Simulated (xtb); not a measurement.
# CBr3Cl (tribromochloromethane) at GFN1-xTB

Aim: the vertical singlet–triplet gap of CBr3Cl (tribromochloromethane) at GFN1-xTB, from 2 runs. 

The results are computed with xtb 6.7.1.

11 further runs of the same task are left out: 11 set aside as unsound or not needed.

### Step 1. The structure to begin with

CBr3Cl has 5 atoms, charge 0, and is taken as a singlet. As SMILES, `ClC(Br)(Br)Br`. The shape is that of a PBE0-D4/def2-TZVP optimisation.

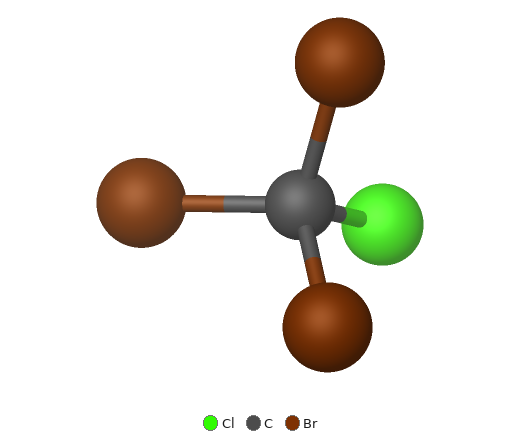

Viewed from a chosen angle; chlorine green, carbon dark grey, bromine brown.

### Step 2. Energy and forces at GFN1-xTB

File coord:

```
$coord angs
     0.5029400    -0.9625200     1.4251300  Cl
     0.0112700    -0.0215200     0.0318900  C
    -1.5028600     1.0910100     0.4995400  Br
    -0.4896000    -1.2101400    -1.4121700  Br
     1.4782500     1.1031700    -0.5443800  Br
$end
```

On the command line:

```console
$ xtb coord --grad --gfn 1 --json > out.txt
```

Standard output:

```text
* xtb version 6.7.1
   ID    Z sym.   atoms
    1   17 Cl     1
    2    6 C      2
    3   35 Br     3-5

           -------------------------------------------------
          |                Calculation Setup                |
           -------------------------------------------------

          program call               : xtb coord --grad --gfn 1 --json
          coordinate file            : coord
          omp threads                :                     1

           -------------------------------------------------
          |                 G F N 1 - x T B                 |
           -------------------------------------------------

      * Hamiltonian:
        H0-scaling (s, p, d)           1.850000    2.250000    2.000000
        zeta-weighting                 0.000000
      * Dispersion:
        s8                             2.400000
        a1                             0.630000
        a2                             5.000000
        s9                             0.000000
      * Repulsion:
        kExp                           1.500000
        rExp                           1.000000
      * Coulomb:
        alpha                          2.000000
        third order                    atomic
        anisotropic                    false
      * Halogen bond correction:
        rad-scale                      1.300000
        damping                        0.440000

          ...................................................
          :                      SETUP                      :
          :.................................................:
          :  # basis functions                  44          :
          :  # atomic orbitals                  40          :
          :  # shells                           14          :
          :  # electrons                        32          :
          :  # halogen bonds                     0          :
          :  max. iterations                   250          :
          :  Hamiltonian                  GFN1-xTB          :
          :  restarted?                      false          :
          :  GBSA solvation                  false          :
          :  PC potential                    false          :
          :  electronic temp.          300.0000000     K    :
          :  accuracy                    1.0000000          :
          :  -> integral cutoff          0.2500000E+02      :
          :  -> integral neglect         0.1000000E-07      :
          :  -> SCF convergence          0.1000000E-05 Eh   :
          :  -> wf. convergence          0.2000000E-04 e    :
          :  Broyden damping             0.4000000          :
          :  net charge                          0          :
          :  unpaired electrons                  0          :
          ...................................................

 iter      E             dE          RMSdq      gap      omega  full diag
   1    -17.8535048 -0.178535E+02  0.539E+00    4.60       0.0  T
   2    -17.9235665 -0.700617E-01  0.527E+00    3.62       1.0  T
   3    -18.0100123 -0.864458E-01  0.225E+00    4.05       1.0  T
   4    -18.0086557  0.135662E-02  0.470E-01    4.00       1.0  T
   5    -18.0100126 -0.135689E-02  0.418E-02    4.05       1.1  T
   6    -18.0100250 -0.124279E-04  0.168E-03    4.05      26.6  T
   7    -18.0100250  0.780933E-09  0.165E-03    4.05      27.0  T
   8    -18.0100250 -0.131471E-07  0.479E-05    4.05     934.3  T
   9    -18.0100250 -0.126654E-10  0.127E-05    4.05    3518.7  T

   *** convergence criteria satisfied after 9 iterations ***

         #    Occupation            Energy/Eh            Energy/eV
      -------------------------------------------------------------
         1        2.0000           -0.9356328             -25.4599
       ...           ...                  ...                  ...
        10        2.0000           -0.4828055             -13.1378
        11        2.0000           -0.4593530             -12.4996
        12        2.0000           -0.4584125             -12.4740
        13        2.0000           -0.4584092             -12.4739
        14        2.0000           -0.4498410             -12.2408
        15        2.0000           -0.4498392             -12.2407
        16        2.0000           -0.4468220             -12.1586 (HOMO)
        17                         -0.2980240              -8.1096 (LUMO)
        18                         -0.2580519              -7.0220
        19                         -0.2580517              -7.0219
        20                         -0.2161103              -5.8807
        21                         -0.1318242              -3.5871
       ...                                ...                  ...
        40                          0.3118234               8.4851
      -------------------------------------------------------------
                  HL-Gap            0.1487980 Eh            4.0490 eV
             Fermi-level           -0.3724230 Eh          -10.1341 eV

 SCC (total)                   0 d,  0 h,  0 min,  0.008 sec
 SCC setup                      ...        0 min,  0.000 sec (  0.822%)
 Dispersion                     ...        0 min,  0.000 sec (  0.340%)
 classical contributions        ...        0 min,  0.000 sec (  0.142%)
 integral evaluation            ...        0 min,  0.002 sec ( 26.834%)
 iterations                     ...        0 min,  0.002 sec ( 27.345%)
 molecular gradient             ...        0 min,  0.003 sec ( 42.972%)
 printout                       ...        0 min,  0.000 sec (  1.462%)

         :::::::::::::::::::::::::::::::::::::::::::::::::::::
         ::                     SUMMARY                     ::
         :::::::::::::::::::::::::::::::::::::::::::::::::::::
         :: total energy             -17.980592991507 Eh    ::
         :: gradient norm              0.013388790151 Eh/a0 ::
         :: HOMO-LUMO gap              4.048998604841 eV    ::
         ::.................................................::
         :: SCC energy               -18.010025037228 Eh    ::
         :: -> electrostatic           0.010588643465 Eh    ::
         :: repulsion energy           0.032650314999 Eh    ::
         :: dispersion energy         -0.003218269278 Eh    ::
         :: halogen bond corr.         0.000000000000 Eh    ::
         :: add. restraining           0.000000000000 Eh    ::
         :: total charge               0.000000000000 e     ::
         :::::::::::::::::::::::::::::::::::::::::::::::::::::

           -------------------------------------------------
          |                Property Printout                |
           -------------------------------------------------

    * Orbital Energies and Occupations

         #    Occupation            Energy/Eh            Energy/eV
      -------------------------------------------------------------
         1        2.0000           -0.9356328             -25.4599
       ...           ...                  ...                  ...
         4        2.0000           -0.7426485             -20.2085
         5        2.0000           -0.6398715             -17.4118
         6        2.0000           -0.5625551             -15.3079
         7        2.0000           -0.5575595             -15.1720
         8        2.0000           -0.5575588             -15.1719
         9        2.0000           -0.4828067             -13.1378
        10        2.0000           -0.4828055             -13.1378
        11        2.0000           -0.4593530             -12.4996
        12        2.0000           -0.4584125             -12.4740
        13        2.0000           -0.4584092             -12.4739
        14        2.0000           -0.4498410             -12.2408
        15        2.0000           -0.4498392             -12.2407
        16        2.0000           -0.4468220             -12.1586 (HOMO)
        17                         -0.2980240              -8.1096 (LUMO)
        18                         -0.2580519              -7.0220
        19                         -0.2580517              -7.0219
        20                         -0.2161103              -5.8807
        21                         -0.1318242              -3.5871
        22                         -0.1282197              -3.4890
        23                         -0.1282196              -3.4890
        24                         -0.1196775              -3.2566
        25                         -0.1196764              -3.2566
        26                         -0.1010192              -2.7489
        27                         -0.0974426              -2.6515
       ...                                ...                  ...
        40                          0.3118234               8.4851
      -------------------------------------------------------------
                  HL-Gap            0.1487980 Eh            4.0490 eV
             Fermi-level           -0.3724230 Eh          -10.1341 eV

  Mulliken/CM5 charges         n(s)   n(p)   n(d)
     1Cl   -0.08580 -0.09045   1.950  5.143 -0.008
     2C     0.26463  0.22610   1.173  2.563  0.000
     3Br   -0.05961 -0.04522   1.955  5.090  0.015
     4Br   -0.05961 -0.04522   1.955  5.090  0.015
     5Br   -0.05961 -0.04522   1.955  5.090  0.015

Wiberg/Mayer (AO) data.
largest (>0.10) Wiberg bond orders for each atom

 ---------------------------------------------------------------------------
     #   Z sym  total        # sym  WBO       # sym  WBO       # sym  WBO
 ---------------------------------------------------------------------------
     1  17 Cl   1.129 --     2 C    0.994
     2   6 C    3.901 --     1 Cl   0.994     4 Br   0.969     3 Br   0.969
                             5 Br   0.969
     3  35 Br   1.121 --     2 C    0.969
     4  35 Br   1.121 --     2 C    0.969
     5  35 Br   1.121 --     2 C    0.969
 ---------------------------------------------------------------------------

Topologies differ in total number of bonds
Writing topology from bond orders to xtbtopo.mol

 dipole moment from electron density (au)
     X       Y       Z
   0.0264  -0.0505   0.0748  total (Debye):    0.239

           -------------------------------------------------
          | TOTAL ENERGY              -17.980592991507 Eh   |
          | GRADIENT NORM               0.013388790151 Eh/α |
          | HOMO-LUMO GAP               4.048998604841 eV   |
           -------------------------------------------------

------------------------------------------------------------------------
------------------------------------------------------------------------
 total:
 * wall-time:     0 d,  0 h,  0 min,  0.014 sec
 *  cpu-time:     0 d,  0 h,  0 min,  0.014 sec
 * ratio c/w:     1.000 speedup
 SCF:
 * wall-time:     0 d,  0 h,  0 min,  0.008 sec
 *  cpu-time:     0 d,  0 h,  0 min,  0.008 sec
 * ratio c/w:     1.000 speedup
```

Standard error:

```text
normal termination of xtb
```

It took 0.033 s on 1 thread of Intel Xeon Platinum 8488C (Sapphire Rapids), shared host.

[end of part 1 of 2]
